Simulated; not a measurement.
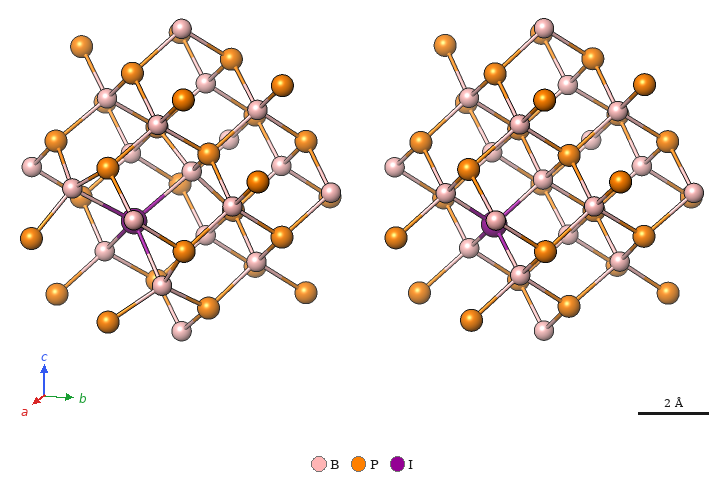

Two geometries of a defect cell of composition B32P31I (cell charge −1), drawn at one scale. One is the start of a relaxation, the other its converged end. The picture is a ball-and-stick view of the atoms within 5.0 Å of the atom that moves most (axes of the cell of the calculation (origin shifted)), seen slightly off an axis.

Level of theory: DFT, PBEsol, PAW, plane waves. Set-up: plane-wave cutoff 420 eV; k-point mesh 1 × 1 × 1; mesh shifted by (0.25, 0.25, 0.25); collinear spin; atoms relaxed in a fixed cell; force threshold 0.03 eV/Å; at most 80 steps.

Question: Which geometry has the lower energy?

Answer: The left one is the relaxed one. The atom that moves furthest is a B atom (0.41 Å along [−3 2 2]). By element the largest moves are B 0.41 Å, I 0.16 Å, P 0.09 Å. The cell doesn't change. Some distances before and after: B–I 1.965 → 2.315 Å, B–I 1.941 → 2.280 Å, B–I 1.963 → 2.282 Å, B–P 1.982 → 1.880 Å. Among the angles between lasting bonds that change: P–B–I 112.5° → 95.0°, P–B–I 110.8° → 95.2°, B–P–B 110.1° → 99.0°. After 6 geometry steps the energy has fallen by 3.831 eV per cell of the calculation. The largest force component goes from 3.6 to 0.028 eV/Å. The program noted that the starting moments weren't kept. The run took 72 s on 7 threads of Arm Neoverse-V2, peak memory 2 GiB.

Limits of the set-up: the cell is charged, on a uniform background, and energies carry no finite-size correction.
